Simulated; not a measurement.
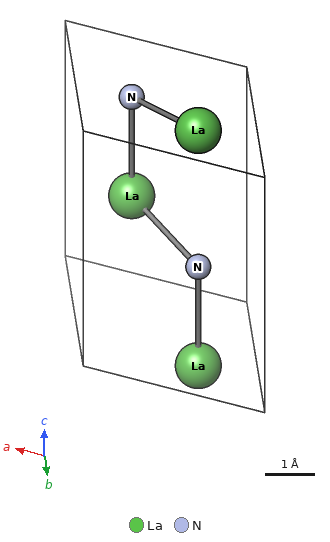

Fig. 1: The structure (ball-and-stick view of the cell of the calculation, seen at an oblique angle). An atom can appear more than once, as a periodic image. Near neighbours in the periodic cell (some may lie outside the picture): La has 4 N at 2.44 to 2.46 Å; N has 4 La at 2.44 to 2.46 Å.

# LaN: single-point calculation (part 1 of 2)

- system: LaN (P6₃mc, 4 atoms in the cell)
- method: DFT, HSE06 with spin-orbit coupling, plane waves, PAW (unnamed code)

The structure was built on a prototype by a generator. The geometry comes from this level: r2SCAN.

Input
```yaml
crystal:
  lattice:
    - [4.1548736217, 0.0, 0.0]
    - [-2.0774368109, 3.5982261059, 0.0]
    - [0.0, 0.0, 5.8671682838]
  atoms:
    - { symbol: La, position: [0.3333333333, 0.6666666667, -0.0225331915] }
    - { symbol: La, position: [0.6666666667, 0.3333333333, 0.4774668085] }
    - { symbol: "N", position: [0.3333333333, 0.6666666667, 0.3975331915] }
    - { symbol: "N", position: [0.6666666667, 0.3333333333, 0.8975331915] }
kpoints:
  mp_grid: { grid: [6, 6, 2] }
  band_path:
    path:
      - [0.0, 0.0, 0.0]
      - [0.5, 0.0, 0.0]
      - [0.3333333333, 0.3333333333, 0.0]
      - [0.0, 0.0, 0.5]
      - [0.5, 0.0, 0.5]
      - [0.3333333333, 0.3333333333, 0.5]
    npoints: 1
hamiltonian:
  xc: hse06
scf:
  occupations: { method: fixed }
  n_extra_bands: 10
magnetization:
  noncollinear: true
  spin_orbit: true
output:
  eigenvalues: true
  write_density: true
  write_potential: true
  elf: true
  volumetric_format: npy
```

Hardware: 2 threads of Intel Xeon (Sapphire Rapids), 32 GiB of memory available, shared host.

Launch command:
```bash
dft run input.yaml --threads 2 --pin off --max-ram 2211MiB --backend cpu --events-out ev --progress --plain --runs-dir out
```

Output
```
scf.n_extra_bands = 10 over 32 filled bands (N_el = 32.0): the run solves 42 bands
Engine: dft, x86_64-unknown-linux-gnu
Pseudopotentials: kind: paw_fr
Pseudopotential: La, paw_fr, valence charge 11, recommended cutoff 420 eV (normal), La.paw#standard-fr
Pseudopotential: N, paw_fr, valence charge 5, recommended cutoff 420 eV (normal), N.paw#standard-fr
Functional definition: HSE06
  parameter a = 0.25
  parameter omega = 0.11/bohr
  exchange = pbe_x - a*pbe_x_sr(omega) + a*exact_x_sr(omega)
  correlation = pbe_c
davidson cushion auto → on  (no smearing: the cushion is to keep the highest requested band from converging to the state above it; pin scf.eigensolver.cushion to override)
non-collinear run that drives no moment, with spin-orbit: no starting moment large enough to seed its density (crystal.atoms[].spin), no starting occupations that ask for one, no magnetisation constraint and no magnetic field, so the semilocal B_xc is pinned to zero
Crystal: 4 atoms, lattice volume = 87.715 Å³
Basis set: ecut = 420 eV, 1669 PW (Γ)
Bands: 42, of which v1, the nominal top of the filled ones, is band 32 counted from 1 (31 counted from 0)
Symmetry: 12 space group operations + 12 with time reversal
Magnetic group: BNS 186.204 (UNI 1434), of the structure as read, at distance tolerance 4.4e-5 Å
k-points: 14 of 72
Projection manifold: j_resolved (fully-relativistic pseudo-atomic orbitals)
Non-local potential: La, projectors of the file, l = 0: 3, l = 1: 4, l = 2: 4, l = 3: 6
Non-local potential: N, projectors of the file, l = 0: 2, l = 1: 4, l = 2: 2
PAW form: soft (Blöchl's): semilocal exchange-correlation on the pseudo side does not see the compensation charge
PAW frozen core: La, regenerated for the run's functional, and the local potential with it (the file was generated under x = pbe(κ = 0.804, μ = 0.2195149727645171), c = pbe(β = 0.06672455060314922))
PAW frozen core: N, regenerated for the run's functional, and the local potential with it (the file was generated under x = pbe(κ = 0.804, μ = 0.2195149727645171), c = pbe(β = 0.06672455060314922))
PAW one-centre angular grid: La, 590 points (default); XC on 96 Gauss nodes
PAW one-centre angular grid: N, 110 points (default); XC on 64 Gauss nodes
Initial density: superposition of atomic densities (chi_scale 0.1, normalization cell, long waves kept (reshape's long-wave potential 0.00 eV rms))
Initial wavefunctions: pseudopotential atomic-orbital guess
Functional: x = pbe(κ = 0.804, μ = 0.2195149727645171), c = pbe(β = 0.06672455060314922), warm-up for x = pbe(κ = 0.804, μ = 0.2195149727645171) + 0.25 (exact − pbe) at short range (hse, ω = 0.20786987370883472 Å⁻¹), c = pbe(β = 0.06672455060314922); HSE06 as pw.x's `hse` composes it (authors' and Libxc's form: `xc: wpbeh`)
SCF iter   1: F=—  HF=-13284.601616 eV  |F-HF|=—  |Δ(HF+E_count)|=         —  Δρ=5.14e-2  dr2=4.52e0  dr2_m=0.00e0 (ungated)  ethr=1.00e-1  |M|=0.00e0 ∫|m|=0.00e0 μB  |m|>n=0.0e0 m-floor=0.0e0 τ_xc=0.0e0  β_m=0.30  ⟨swp⟩=3.0  Hψ=2947  notcnv=0
preconditioner: auto → none  [insulator: Δε(μ)=1.875 eV  Ē_g=11.885 eV  n_scr=22 (ndim 8)  ℏωp=21.0 eV  f_vac=0.000]
SCF iter   2: F=—  HF=-13284.045212 eV  |F-HF|=—  |Δ(HF+E_count)|=   5.56e-1  Δρ=3.91e-2  dr2=1.09e0  dr2_m=0.00e0 (ungated)  ethr=1.41e-2  |M|=0.00e0 ∫|m|=0.00e0 μB  |m|>n=0.0e0 m-floor=0.0e0 τ_xc=0.0e0  β_m=0.30  ⟨swp⟩=4.0  Hψ=1739  notcnv=0
SCF iter   3: F=—  HF=-13283.878582 eV  |F-HF|=—  |Δ(HF+E_count)|=   1.67e-1  Δρ=2.01e-2  dr2=3.38e-1  dr2_m=0.00e0 (ungated)  ethr=3.41e-3  |M|=0.00e0 ∫|m|=0.00e0 μB  |m|>n=0.0e0 m-floor=0.0e0 τ_xc=0.0e0  β_m=0.49  ⟨swp⟩=5.2  Hψ=1650  notcnv=0  defer=2
SCF iter   4: F=—  HF=-13283.919679 eV  |F-HF|=—  |Δ(HF+E_count)|=   4.11e-2  Δρ=1.17e-2  dr2=1.88e-1  dr2_m=0.00e0 (ungated)  ethr=1.06e-3  |M|=0.00e0 ∫|m|=0.00e0 μB  |m|>n=0.0e0 m-floor=0.0e0 τ_xc=0.0e0  β_m=0.66  ⟨swp⟩=6.4  Hψ=2121  notcnv=0  defer=2
SCF iter   5: F=—  HF=-13283.891630 eV  |F-HF|=—  |Δ(HF+E_count)|=   2.80e-2  Δρ=4.88e-3  dr2=2.64e-2  dr2_m=0.00e0 (ungated)  ethr=5.87e-4  |M|=0.00e0 ∫|m|=0.00e0 μB  |m|>n=0.0e0 m-floor=0.0e0 τ_xc=0.0e0  β_m=0.60  ⟨swp⟩=5.9  Hψ=2107  notcnv=0
SCF iter   6: F=—  HF=-13283.887419 eV  |F-HF|=—  |Δ(HF+E_count)|=   4.21e-3  Δρ=3.01e-3  dr2=1.02e-2  dr2_m=0.00e0 (ungated)  ethr=8.24e-5  |M|=0.00e0 ∫|m|=0.00e0 μB  |m|>n=0.0e0 m-floor=0.0e0 τ_xc=0.0e0  β_m=0.80  ⟨swp⟩=4.2  Hψ=1400  notcnv=0  defer=2
iter 7 solved again at ethr=1.92e-6 eV; its pass at ethr=3.20e-5 eV (dr2=6.15e-4 eV) is discarded
SCF iter   7: F=—  HF=-13283.886997 eV  |F-HF|=—  |Δ(HF+E_count)|=   4.22e-4  Δρ=7.58e-4  dr2=6.48e-4  dr2_m=0.00e0 (ungated)  ethr=1.92e-6  |M|=0.00e0 ∫|m|=0.00e0 μB  |m|>n=0.0e0 m-floor=0.0e0 τ_xc=0.0e0  β_m=0.70  ⟨swp⟩=5.5  Hψ=3681  notcnv=0  defer=31
SCF iter   8: F=—  HF=-13283.886892 eV  |F-HF|=—  |Δ(HF+E_count)|=   1.05e-4  Δρ=4.84e-4  dr2=2.73e-4  dr2_m=0.00e0 (ungated)  ethr=1.92e-6  |M|=0.00e0 ∫|m|=0.00e0 μB  |m|>n=0.0e0 m-floor=0.0e0 τ_xc=0.0e0  β_m=0.85  ⟨swp⟩=3.1  Hψ=1337  notcnv=0  defer=2
SCF iter   9: F=-13283.886860 eV  HF=-13283.886871 eV  |F-HF|=1.09e-5  |Δ(HF+E_count)|=   2.14e-5  Δρ=9.98e-5  dr2=1.24e-5  dr2_m=0.00e0 (ungated)  ethr=8.52e-7  |M|=0.00e0 ∫|m|=0.00e0 μB  |m|>n=0.0e0 m-floor=0.0e0 τ_xc=0.0e0  ⟨swp⟩=6.4  Hψ=2098  notcnv=0  defer=1
SCF 1 stopped early in 9 iterations: F = -13283.886860 eV  dr2 = 1.24e-5
  greatest PAW one-centre occupation: 0.972 electrons in one spin orbital (limit 2), on the La atom at site 1 (counted from 0), in its partial waves of l = 0
Projection manifold: j_resolved (fully-relativistic pseudo-atomic orbitals)
Initial density: handed on by an earlier stage of this run
Initial wavefunctions: those handed on with the density
Functional: x = pbe(κ = 0.804, μ = 0.2195149727645171) + 0.25 (exact − pbe) at short range (hse, ω = 0.20786987370883472 Å⁻¹), c = pbe(β = 0.06672455060314922); HSE06 as pw.x's `hse` composes it (authors' and Libxc's form: `xc: wpbeh`)
Exchange kernel: α = 0.2500, screened, ω = 0.2079 Å⁻¹, Wigner–Seitz truncation, v(0) = 1020.4771 eV·Å³, q-mesh 6×6×2, nearest image of the exchange supercell L = 11.73 Å, pair-density grid 24×24×30, without the augmentation charges, whose exchange is taken in its separable form by FFT convolution over the k-point mesh (sized by the pseudopotential files, 25×25×40 at the most), smooth part of the exact exchange by density-matrix convolution
Frozen-core exchange: fock
SCF iter   1: F=—  HF=-13279.056865 eV  |F-HF|=—  |Δ(HF+E_count)|=         —  Δρ=8.60e-3  dr2=1.28e-1  dr2_m=0.00e0 (ungated)  ethr=3.86e-7  |M|=0.00e0 ∫|m|=0.00e0 μB  |m|>n=0.0e0 m-floor=0.0e0 τ_xc=0.0e0  β_m=0.30  ⟨swp⟩=19.4  Hψ=5984  notcnv=7
preconditioner: auto → none  [insulator: Δε(μ)=2.181 eV  Ē_g=13.897 eV  n_scr=22 (ndim 8)  ℏωp=21.0 eV  f_vac=0.004]
SCF iter   2: F=—  HF=-13279.014851 eV  |F-HF|=—  |Δ(HF+E_count)|=   4.20e-2  Δρ=4.26e-3  dr2=8.87e-3  dr2_m=0.00e0 (ungated)  ethr=3.86e-7  |M|=0.00e0 ∫|m|=0.00e0 μB  |m|>n=0.0e0 m-floor=0.0e0 τ_xc=0.0e0  β_m=0.65  ⟨swp⟩=11.8  Hψ=4698  notcnv=0  defer=35
SCF iter   3: F=—  HF=-13279.040565 eV  |F-HF|=—  |Δ(HF+E_count)|=   2.57e-2  Δρ=2.78e-3  dr2=1.02e-2  dr2_m=0.00e0 (ungated)  ethr=3.86e-7  |M|=0.00e0 ∫|m|=0.00e0 μB  |m|>n=0.0e0 m-floor=0.0e0 τ_xc=0.0e0  β_m=0.65  ⟨swp⟩=9.1  Hψ=3885  notcnv=0  defer=114
SCF iter   4: F=—  HF=-13279.038985 eV  |F-HF|=—  |Δ(HF+E_count)|=   1.58e-3  Δρ=1.85e-3  dr2=3.98e-3  dr2_m=0.00e0 (ungated)  ethr=3.86e-7  |M|=0.00e0 ∫|m|=0.00e0 μB  |m|>n=0.0e0 m-floor=0.0e0 τ_xc=0.0e0  β_m=0.80  ⟨swp⟩=6.6  Hψ=2640  notcnv=0  defer=34
SCF iter   5: F=—  HF=-13279.038077 eV  |F-HF|=—  |Δ(HF+E_count)|=   9.07e-4  Δρ=4.31e-4  dr2=2.92e-4  dr2_m=0.00e0 (ungated)  ethr=3.86e-7  |M|=0.00e0 ∫|m|=0.00e0 μB  |m|>n=0.0e0 m-floor=0.0e0 τ_xc=0.0e0  β_m=0.78  ⟨swp⟩=5.9  Hψ=2608  notcnv=0
SCF iter   6: F=—  HF=-13279.038020 eV  |F-HF|=—  |Δ(HF+E_count)|=   5.71e-5  Δρ=4.81e-5  dr2=7.25e-5  dr2_m=0.00e0 (ungated)  ethr=3.86e-7  |M|=0.00e0 ∫|m|=0.00e0 μB  |m|>n=0.0e0 m-floor=0.0e0 τ_xc=0.0e0  β_m=0.89  ⟨swp⟩=5.5  Hψ=2036  notcnv=0
SCF iter   7: F=—  HF=-13279.038810 eV  |F-HF|=—  |Δ(HF+E_count)|=   7.90e-4  Δρ=4.83e-4  dr2=2.72e-4  dr2_m=0.00e0 (ungated)  ethr=8.12e-9  |M|=0.00e0 ∫|m|=0.00e0 μB  |m|>n=0.0e0 m-floor=0.0e0 τ_xc=0.0e0  β_m=0.89  ⟨swp⟩=9.0  Hψ=3898  notcnv=0  defer=120
SCF iter   8: F=-13279.038743 eV  HF=-13279.038743 eV  |F-HF|=4.37e-7  |Δ(HF+E_count)|=   6.70e-5  Δρ=2.20e-5  dr2=1.39e-6  dr2_m=0.00e0 (ungated)  ethr=8.12e-9  |M|=0.00e0 ∫|m|=0.00e0 μB  |m|>n=0.0e0 m-floor=0.0e0 τ_xc=0.0e0  ⟨swp⟩=9.1  Hψ=3466  notcnv=0  defer=14
SCF 2 stopped early in 8 iterations: F = -13279.038743 eV  dr2 = 1.39e-6
  greatest PAW one-centre occupation: 0.976 electrons in one spin orbital (limit 2), on the La atom at site 1 (counted from 0), in its partial waves of l = 0
hybrid outer 1: dexx = +2.835e-2 eV, tail = 5.84e-5 eV
Projection manifold: j_resolved (fully-relativistic pseudo-atomic orbitals)
Exchange kernel: α = 0.2500, screened, ω = 0.2079 Å⁻¹, Wigner–Seitz truncation, v(0) = 1020.4771 eV·Å³, q-mesh 6×6×2, nearest image of the exchange supercell L = 11.73 Å, pair-density grid 24×24×30, without the augmentation charges, whose exchange is taken in its separable form by FFT convolution over the k-point mesh (sized by the pseudopotential files, 25×25×40 at the most), smooth part of the exact exchange by density-matrix convolution
Frozen-core exchange: fock
SCF iter   1: F=—  HF=-13279.037817 eV  |F-HF|=—  |Δ(HF+E_count)|=         —  Δρ=4.30e-5  dr2=2.48e-6  dr2_m=0.00e0 (ungated)  ethr=9.12e-7  |M|=0.00e0 ∫|m|=0.00e0 μB  |m|>n=0.0e0 m-floor=0.0e0 τ_xc=0.0e0  β_m=0.30  ⟨swp⟩=8.9  Hψ=1989  notcnv=0
preconditioner: auto → none  [insulator: Δε(μ)=2.134 eV  Ē_g=13.753 eV  n_scr=22 (ndim 8)  ℏωp=21.0 eV  f_vac=0.011]
SCF iter   2: F=—  HF=-13279.037818 eV  |F-HF|=—  |Δ(HF+E_count)|=   4.28e-7  Δρ=2.65e-5  dr2=8.24e-7  dr2_m=0.00e0 (ungated)  ethr=5.71e-9  |M|=0.00e0 ∫|m|=0.00e0 μB  |m|>n=0.0e0 m-floor=0.0e0 τ_xc=0.0e0  β_m=0.65  ⟨swp⟩=6.1  Hψ=2443  notcnv=0  defer=2
SCF iter   3: F=-13279.037819 eV  HF=-13279.037819 eV  |F-HF|=5.52e-8  |Δ(HF+E_count)|=   1.15e-6  Δρ=8.89e-6  dr2=8.47e-8  dr2_m=0.00e0 (ungated)  ethr=1.99e-9  |M|=0.00e0 ∫|m|=0.00e0 μB  |m|>n=0.0e0 m-floor=0.0e0 τ_xc=0.0e0  ⟨swp⟩=6.9  Hψ=2309  notcnv=0  defer=72
SCF 3 converged in 3 iterations: F = -13279.037819 eV  dr2 = 8.47e-8
```

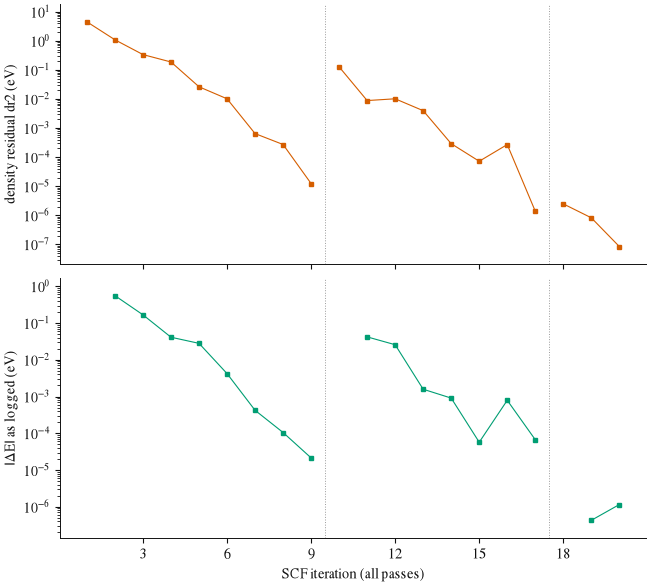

Fig. 2: Convergence of the self-consistent field: density residual dr2 and size of the energy change against the SCF iteration. The run starts with a semilocal functional; after that each stretch between dotted lines is one SCF of the hybrid functional between two exact rebuilds of the exchange operator by the outer loop. Early passes are stopped at a loose threshold. The passes take 9, 8 and 3 iterations.

The unnamed-code run behind this (4 atoms in its input) took 6.3 min on 2 threads of Intel Xeon Platinum 8488C (Sapphire Rapids). The machine was shared, so the time is rough. The unnamed code was a development build.
